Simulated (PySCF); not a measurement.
# Run report: C4H11BN2O, NMR shielding calculation

The run: NMR shielding calculation of C4H11BN2O, SMILES C=CN(C)B(N)OC. Method and program: GIAO PBE0/6-31G* NMR shielding, non-relativistic, gas phase (PySCF 2.14.0).

The geometry comes from this level: GFN2-xTB. Figures and captions count atoms from 1; the log counts them from 0 in places.

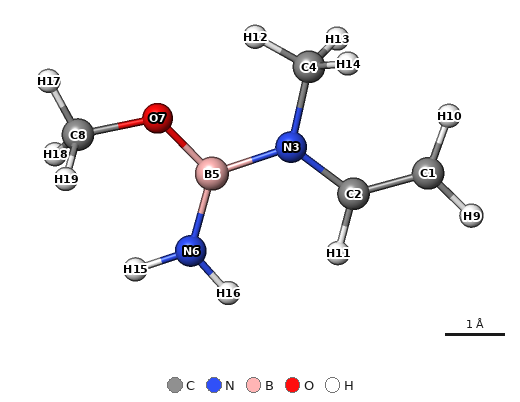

The structure (ball-and-stick view, seen at a tilt; atoms are numbered from 1 in the order of the input).

Input file:
```
{"job": {"kind": "nmr", "xc": "PBE0", "basis": "6-31G*", "pop": false}, "charge": 0, "multiplicity": 1}
C      2.919729     0.108086    -1.049615
C      1.597502     0.260405    -1.050997
N      0.718368    -0.064595    -0.040874
C      1.304207    -0.635859     1.155449
B     -0.703433     0.131822    -0.120051
N     -1.334801     0.683088    -1.254688
O     -1.416948    -0.255959     0.992111
C     -2.809206    -0.133153     1.078128
H      3.495208     0.404052    -1.907662
H      3.472902    -0.302612    -0.226141
H      1.123800     0.683419    -1.925388
H      0.509011    -0.842689     1.864186
H      2.015348     0.063231     1.603381
H      1.827851    -1.565439     0.917216
H     -2.326908     0.818865    -1.308393
H     -0.854770     0.976689    -2.083493
H     -3.109558    -0.509224     2.057852
H     -3.125993     0.911866     0.988007
H     -3.312111    -0.722744     0.303510
```

The first line tells a small driver script what to run in PySCF; the rest is the geometry in Å.

Hardware: 1 CPU thread, shared host.

Run as:
```bash
OMP_NUM_THREADS=1 python <driver script> task.json out
```

Log:
```
coarse grid: 15464 points
cycle   1  E = -368.2295366421  dE =  1.080e+00  |g| = 7.073e-01  |ddm| = 3.966e+00
cycle   2  E = -368.1670945479  dE =  6.244e-02  |g| = 9.197e-01  |ddm| = 1.388e+00
cycle   3  E = -368.3361183643  dE = -1.690e-01  |g| = 1.230e-01  |ddm| = 8.251e-01
cycle   4  E = -368.3390467746  dE = -2.928e-03  |g| = 3.572e-02  |ddm| = 1.244e-01
cycle   5  E = -368.3392951048  dE = -2.483e-04  |g| = 1.305e-02  |ddm| = 3.645e-02
cycle   6  E = -368.3393313897  dE = -3.628e-05  |g| = 3.764e-03  |ddm| = 1.257e-02
cycle   7  E = -368.3393345126  dE = -3.123e-06  |g| = 1.068e-03  |ddm| = 3.974e-03
final grid: 148328 points
cycle   8  E = -368.2706185855  dE = -4.386e-05  |g| = 1.156e-02  |ddm| = 3.150e-02
cycle   9  E = -368.2706022357  dE =  1.635e-05  |g| = 1.494e-02  |ddm| = 1.981e-02
cycle  10  E = -368.2706488232  dE = -4.659e-05  |g| = 1.721e-03  |ddm| = 1.087e-02
cycle  11  E = -368.2706494601  dE = -6.369e-07  |g| = 2.048e-04  |ddm| = 1.569e-03
cycle  12  E = -368.2706494675  dE = -7.418e-09  |g| = 8.187e-05  |ddm| = 2.111e-04
cycle  13  E = -368.2706494689  dE = -1.378e-09  |g| = 2.291e-05  |ddm| = 7.991e-05
cycle  14  E = -368.2706494690  dE = -1.130e-10  |g| = 8.141e-06  |ddm| = 2.454e-05
```

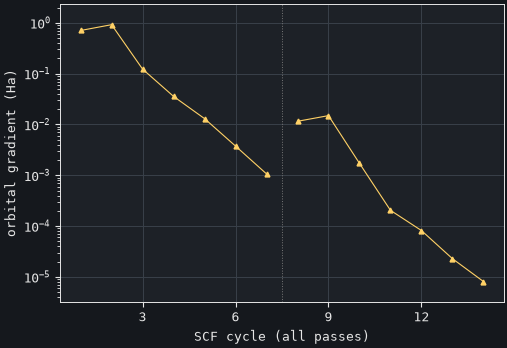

Convergence of the self-consistent field: orbital gradient against the SCF cycle. The dotted line marks the change from a coarse to the final integration grid. The first 7 cycles use a coarse grid, the final grid takes over at cycle 8, and the field converges after 14 cycles in all.

```
converged SCF energy = -368.2706494690

GIAO shielding tensors (ppm)
atom      isotropic    diamagn.    paramagn.     s11        s22        s33       span
  0 C      115.401     257.878    -142.477     43.178    120.159    182.866    139.688
  1 C       66.136     252.849    -186.713    -33.893     81.986    150.315    184.208
  2 N      176.832     320.363    -143.531    114.820    187.316    228.359    113.539
  3 C      166.835     249.302     -82.468    144.805    166.083    189.616     44.811
  4 B       94.953     201.688    -106.735     83.664     96.240    104.957     21.294
  5 N      227.819     322.367     -94.548    199.916    241.742    241.799     41.884
  6 O      283.932     392.935    -109.003    190.662    304.568    356.565    165.903
  7 C      145.837     242.910     -97.073    121.017    125.199    191.293     70.276
  8 H       28.662      29.708      -1.046     26.374     27.360     32.253      5.880
  9 H       28.638      32.679      -4.040     25.767     26.646     33.502      7.736
 10 H       26.087      32.852      -6.765     21.333     25.377     31.551     10.219
 11 H       28.583      31.759      -3.176     22.107     31.510     32.132     10.025
 12 H       30.128      31.689      -1.561     26.613     27.438     36.333      9.720
 13 H       30.127      31.689      -1.562     26.614     27.433     36.335      9.722
 14 H       30.823      31.538      -0.715     23.615     29.318     39.537     15.922
 15 H       30.679      32.294      -1.615     22.813     29.557     39.668     16.854
 16 H       28.461      28.402       0.059     24.051     26.912     34.421     10.369
 17 H       28.720      28.818      -0.098     24.951     26.552     34.656      9.705
 18 H       28.719      28.814      -0.095     24.957     26.538     34.662      9.706
```

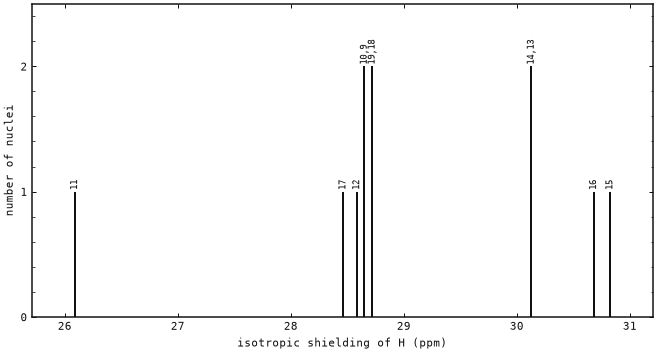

Isotropic shieldings of the hydrogen nuclei in this fixed geometry, labelled by atom number; shielding grows to the right, so chemical shift grows to the left. The least shielded is H11 (26.1 ppm), the most shielded H15 (30.8 ppm).

Summary:

| quantity | value |
| --- | --- |
| outcome | converged |
| total energy | −368.270649 hartree |
| HOMO | −5.44 eV |
| LUMO | 1.57 eV |
| dipole moment | 2.62 D |
| isotropic shielding, C | 66.1 to 166.8 ppm |
| isotropic shielding, N | 176.8 to 227.8 ppm |
| isotropic shielding, B | 95.0 ppm |
| isotropic shielding, O | 283.9 ppm |
| isotropic shielding, H | 26.1 to 30.8 ppm |
| wall time | 25 s |
| peak memory | 0.76 GiB |

Hardware: one thread of Arm Neoverse N1. The machine was shared with other jobs.
